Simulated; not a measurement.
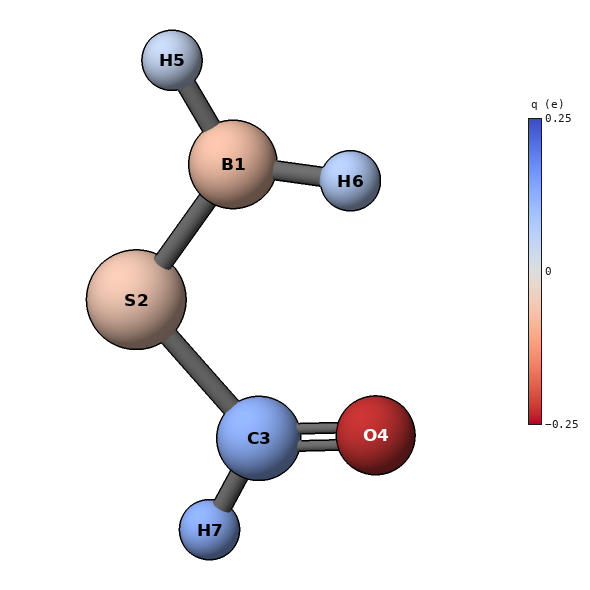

Atoms are coloured by their Mulliken charges. Computed geometry: PBE0-D4/def2-TZVP optimisation. No frequency run is at hand to confirm it as a minimum. Level of theory: RKS PBE0-D4/def2-TZVP.

List the Mulliken charges.

```csv
atom,value (e)
B1,−0.07
S2,−0.05
C3,0.12
O4,−0.23
H5,0.04
H6,0.07
H7,0.12
```

Mulliken values depend strongly on the basis set and can even reverse the polarity of a bond.

Time and hardware: the PBE0-D4/def2-TZVP relaxation behind this (7 atoms in its input) took 30 s (wall time) on 2 threads of Arm Neoverse V1. The host was shared, and the program was a development build.
